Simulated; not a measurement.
## Random alloy of the monolayer 2H WS2-WSe2 line, x = 0.24 (75 atoms): a reference run and its variants

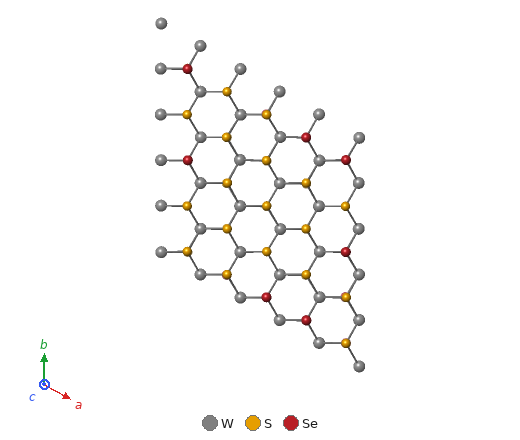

The cell (tungsten grey, sulfur orange, selenium red). Bonds to atoms that aren't drawn are left out. Some periodic images of atoms are drawn too.

The cell holds 75 atoms: 25 W, 38 S and 12 Se. Cell: a = 16.075 Å, b = 16.075 Å, c = 18.500 Å, α = 90.0°, β = 90.0°, γ = 120.0°. It derives from WS2 (monolayer 2H WS2-WSe2) and WSe2, repeated 5×5×1. Monolayer 2H WS2-WSe2: 75 atoms, 12 of 50 S sites given to Se at random, cell and internal coordinates interpolated linearly between the end members (Vegard's rule); not relaxed, displaced by a Gaussian of 0.02 Å. Lattice constants are starting values near those of PBE. Vacuum lies along c.

Geometry: as built.

Reference run: Kohn-Sham DFT, PBE, PAW (set soft_2), plane waves, cutoff 420 eV, Γ point, gaussian smearing of 0.025 eV.

```
r.m.s. force component                           : 0.875 eV/Å
gap (highest filled to lowest empty level) : 2.075 eV
SCF cycles                                       : 12
time                                             : 53 s on 4 threads of AMD EPYC 7R13 (Zen 3), shared host
```

Q: Estimate how much each variant changes the results, and its time and memory.
- functional HSE06
- functional r2SCAN (500 eV)
- functional LDA
- functional PBEsol

Each row is set against the plane-wave reference (Kohn-Sham DFT, PBE, PAW (set soft_2), plane waves; r.m.s. force component 0.875 eV/Å). Times are for 4 threads of AMD EPYC 7R13 (Zen 3), shared host. The reference's time includes grids, which some other runs skip.

```tsv
run	Δ force, r.m.s. (meV/Å)	share of r.m.s. force (%)	Δ gap (eV)	cycles	time	host memory (GiB)
reference	-	-	-	12	53 s	5.2
functional HSE06	241	27.5	0.597	27	15 min	12
functional r2SCAN (500 eV)	146	16.6	0.138	13	2.2 min	11
functional LDA	321	36.6	-0.0237	13	52 s	4.8
functional PBEsol	188	21.5	-0.0087	12	52 s	5.2
```

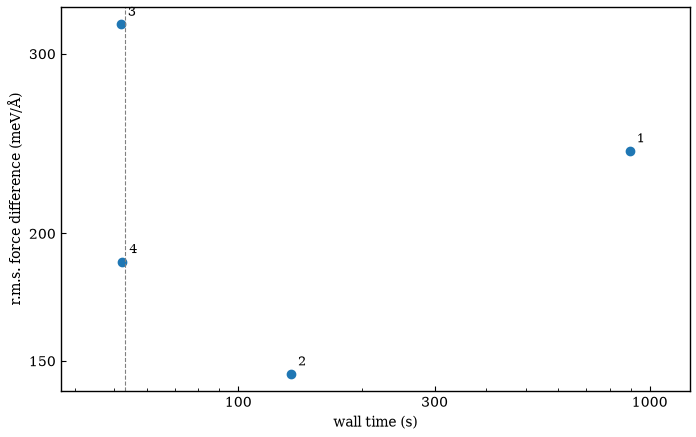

Force difference from the reference against wall time; the dashed line marks the reference's time. Points: 1 functional HSE06; 2 functional r2SCAN (500 eV); 3 functional LDA; 4 functional PBEsol.

Among the changes of functional, dispersion, potentials or spin set against this reference, functional LDA moves the forces most, by 321 meV/Å r.m.s. (37 %). The gap changes by +0.60 eV with HSE06. 

[Logs are printed without paths, hosts, clocks, repeated set-up lines and the standing remarks that a program may print on its own settings, such as how far it seeks lower states.]

[Hosts, paths, dates, database ids (printed as entryN), source tags and the programs' standing remarks are cut or masked in the printed files.]
